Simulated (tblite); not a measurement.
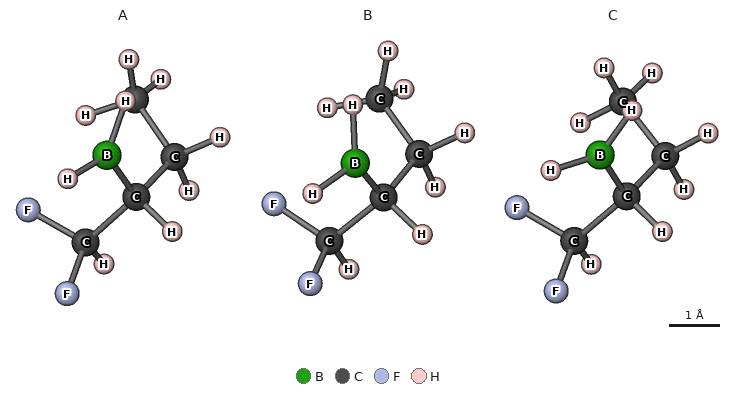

3 geometries from one relaxation of C4H9BF2, in shuffled order. The picture is a ball-and-stick view, seen from a free direction.

Method: GFN2-xTB geometry optimisation, gas phase in tblite. 

Question: Put them in the order of the run, from the start to the converged end.

Answer: B, A, C. They are steps 0, 32, 78, at +15.1 kcal/mol, +0.94 kcal/mol relative to the last. The energy falls by 15.1 kcal/mol in 78 geometry steps. An H atom moves most after the best rigid fit: 0.73 Å. Largest moves by element: H 0.73 Å, F 0.25 Å, B 0.16 Å, C 0.08 Å. Near-neighbour distances that change, for instance: C–C 1.488 → 1.539 Å, C–H 1.142 → 1.101 Å, B–H 1.205 → 1.165 Å, C–C 1.499 → 1.524 Å. Bond angles that change, for instance: H–B–H 113.3° → 120.7°, C–C–H 117.8° → 111.2°, B–C–C 107.5° → 114.1°. Groups turn about C–C by about 30°.

The GFN2-xTB geometry optimisation behind this (16 atoms in its input) took 0.65 s (wall time) on one thread of Arm Neoverse N1, with a peak memory of 0.18 GiB. The host was shared with other jobs.
